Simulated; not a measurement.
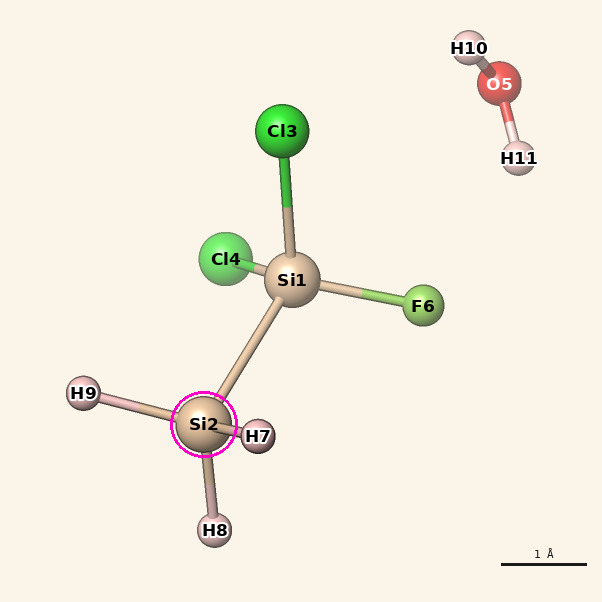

Orthographic view. Distant atoms are faded towards the background colour. Computed geometry: PBE0-D4/def2-TZVP optimisation.

> Which atoms are bonded to the circled atom?

The circled atom is Si2; it is bonded to Si1, H7, H8, H9.

> Of O5 and H10, which is nearer the viewer?

H10; the bond to O5 points away from the viewer, so it looks shorter than its 0.96 Å.

> Which atom is nearest the viewer?

H7, 2.4 Å in front of the mean position.

Timing: the PBE0-D4/def2-TZVP relaxation behind this (11 atoms in its input) took 2.7 min on one NVIDIA H100 GPU, with 4 threads of AMD EPYC 7R13. The host and GPU were shared with other jobs. The program was a development build.
